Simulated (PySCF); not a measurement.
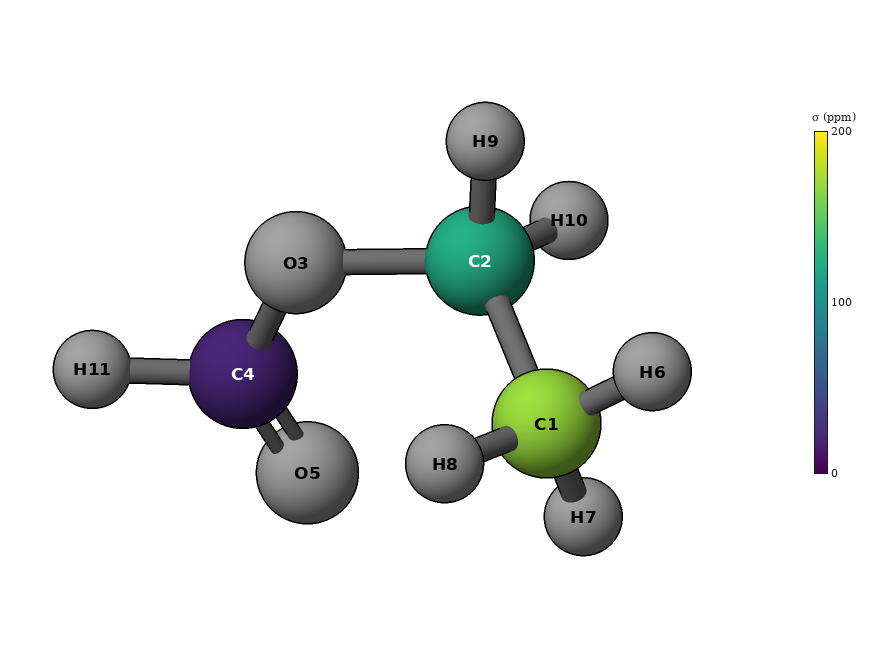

Atoms are coloured by their isotropic NMR shieldings (C only, the others grey). Geometry: a frame of a GFN2-xTB molecular-dynamics simulation, not a minimum. Properties computed with GIAO PBE0/pcSseg-1 NMR shielding, non-relativistic, gas phase (PySCF 2.14.0).

Give the isotropic NMR shieldings of the C atoms atom by atom.

```json
{"atom": "C1", "σ (ppm)": "169.0"}
{"atom": "C2", "σ (ppm)": "122.5"}
{"atom": "C4", "σ (ppm)": "20.4"}
```

Run time: the PBE0/pcSseg-1 NMR shielding run behind this (11 atoms in its input) took 20 s (wall time) on one thread (processor not recorded).
